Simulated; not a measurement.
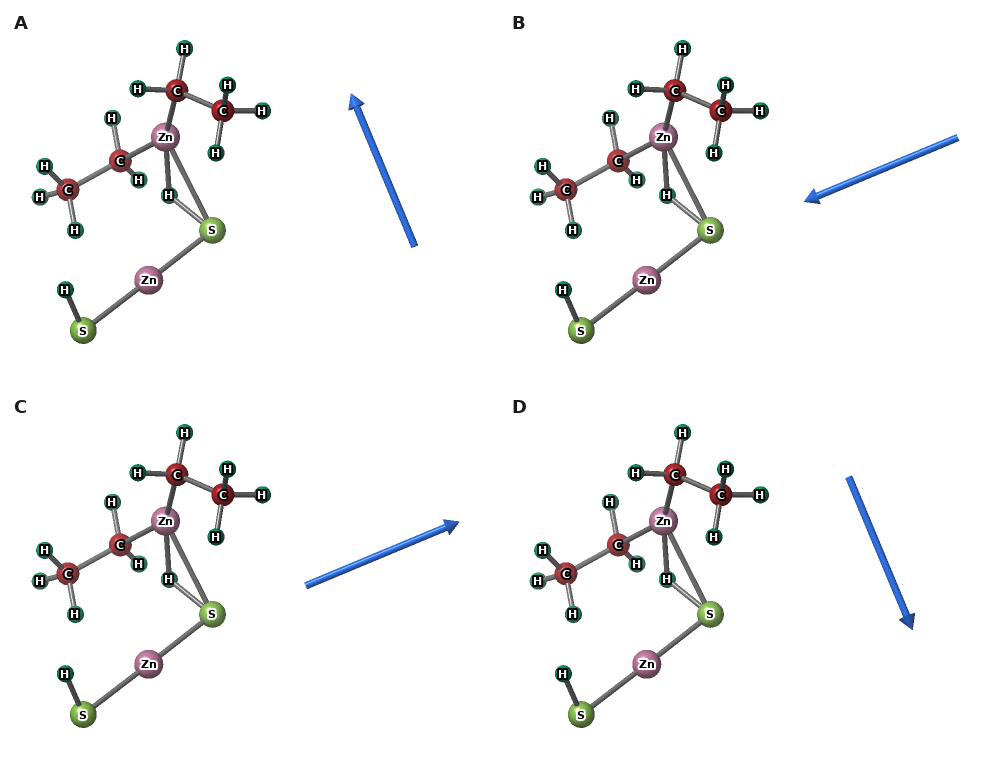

The same molecule four times, each with an arrow. Geometry: start. Method: RKS PBE0-D4/def2-SVP.

**Which arrow points along the dipole moment, from the negative to the positive end?**

A. The dipole moment is 2.07 D.

Time and hardware: the PBE0-D4/def2-SVP run behind this (20 atoms in its input) took 3.3 min of wall time on one NVIDIA H100 GPU, with 4 threads of AMD EPYC 7R13. The host and GPU were shared, and the program was a development build.
